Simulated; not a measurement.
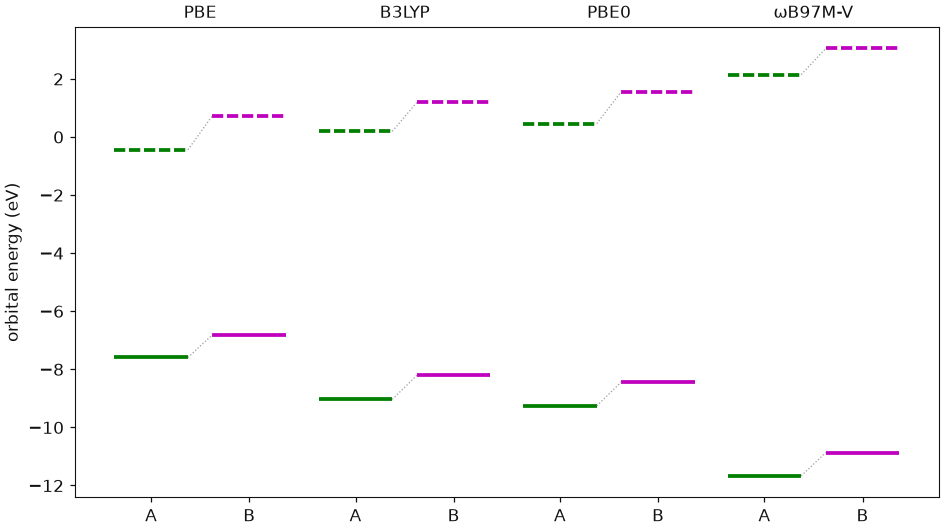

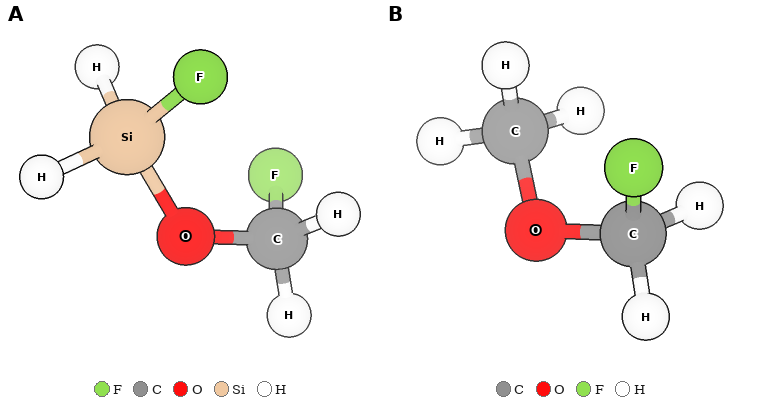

One change: A, CH₄F₂OSi (SMILES FCO[SiH2]F), becomes B, C₂H₅FO (SMILES COCF). SiH₂F (bound through Si) on O is replaced by CH₃. HOMO (solid) and LUMO (dashed) computed in def2-TZVPP at PBE0-D4/def2-TZVP geometries, both minima by their frequencies, gas phase. Empty levels above zero depend strongly on the basis.

### What does the change do to HOMO and LUMO?

PBE: the HOMO rises by 0.78 eV, the LUMO rises by 1.17 eV, and the separation goes from 7.15 to 7.54 eV. B3LYP: the HOMO rises by 0.83 eV, the LUMO rises by 0.99 eV, and the separation goes from 9.23 to 9.40 eV. PBE0: the HOMO rises by 0.82 eV, the LUMO rises by 1.10 eV, and the separation goes from 9.72 to 10.00 eV. ωB97M-V: the HOMO rises by 0.80 eV, the LUMO rises by 0.90 eV, and the separation goes from 13.82 to 13.91 eV.

### Do the functionals agree on the effect?

They agree on the direction for both levels; the HOMO shift lies between 0.78 and 0.83 eV and the LUMO shift between 0.90 and 1.17 eV, while the separations themselves differ by up to 6.7 eV between functionals.

Known limits of this run: one conformer of each flexible molecule.
